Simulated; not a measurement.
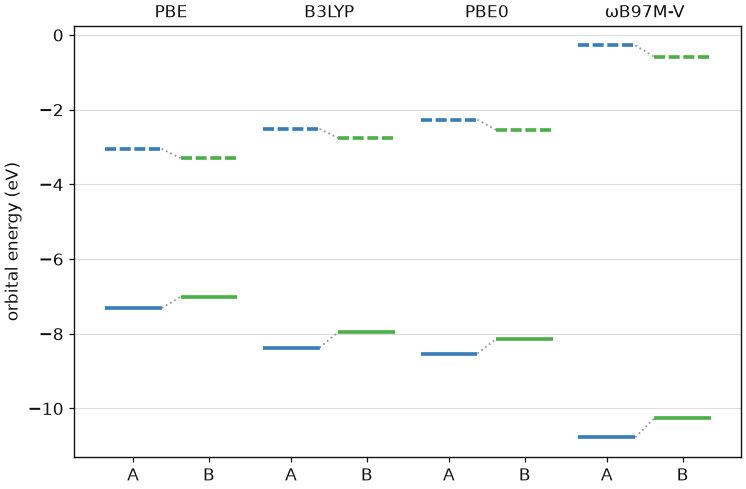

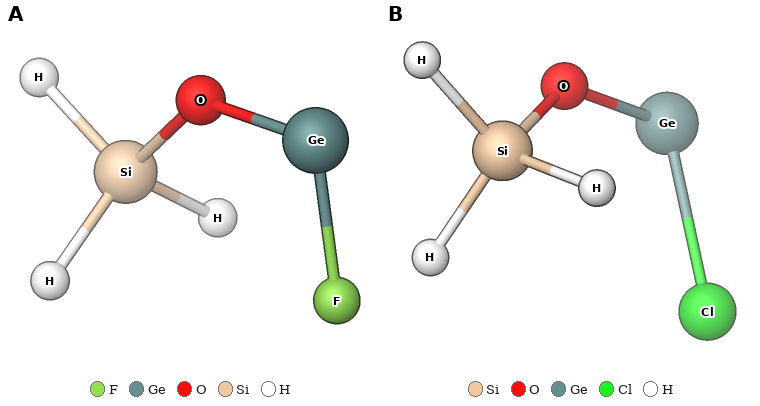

One change: A, GeSiH₃OF (SMILES [F][Ge][O][SiH3]), becomes B, GeSiH₃OCl (SMILES [SiH3][O][Ge][Cl]). F on Ge is replaced by Cl. HOMO (solid) and LUMO (dashed) computed in def2-TZVPP at PBE0-D4/def2-TZVP geometries, both minima by their frequencies, gas phase.

What does the change do to HOMO and LUMO?

PBE: the HOMO rises by 0.30 eV, the LUMO falls by 0.25 eV, and the separation goes from 4.26 to 3.71 eV. B3LYP: the HOMO rises by 0.42 eV, the LUMO falls by 0.25 eV, and the separation goes from 5.86 to 5.19 eV. PBE0: the HOMO rises by 0.40 eV, the LUMO falls by 0.28 eV, and the separation goes from 6.26 to 5.59 eV. ωB97M-V: the HOMO rises by 0.51 eV, the LUMO falls by 0.31 eV, and the separation goes from 10.49 to 9.68 eV.

Do the functionals agree on the effect?

They agree on the direction for both levels; the HOMO shift lies between 0.30 and 0.51 eV and the LUMO shift between −0.31 and −0.25 eV, while the separations themselves differ by up to 6.2 eV between functionals.

Known limits of this run: one conformer of each flexible molecule.
